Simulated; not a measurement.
# Electron bands of SnO₂

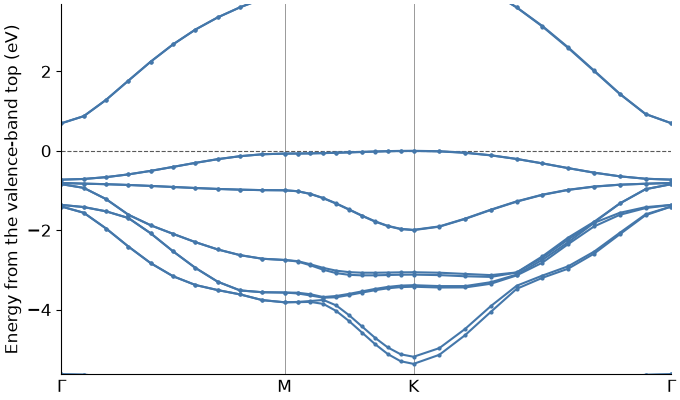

A single layer of SnO₂ with a hexagonal cell, 2.4 Å from its lowest to its highest nuclei, with a = 3.063 Å in the plane. The plot shows bands calculated with the PBEsol functional and spin–orbit coupling (a plane-wave cutoff of 420 eV and 9 × 9 × 1 k-points). Dots are the computed points. Zero is the top of the valence band.

On the lines shown, the highest filled state is at K, the lowest empty one at Γ. The gap between them is 0.69 eV and indirect; the smallest vertical gap is 1.42 eV, at Γ. PBEsol as a rule gives too small a gap, so the measured one is probably larger.

| point | highest filled (eV) | lowest empty (eV) | difference (eV) |
| --- | --- | --- | --- |
| Γ | −0.73 | 0.69 | 1.42 |
| M | −0.07 | 3.94 | 4.01 |
| K | 0.00 | 4.78 | 4.78 |

Some of these levels lie outside the frame of the plot.

The run (SCF and bands, PBEsol, spin-orbit, SnO2, 3 atoms, k-mesh 9×9×1, cutoff 420 eV) took 9.7 s on 8 threads of Arm Neoverse V2, shared host.
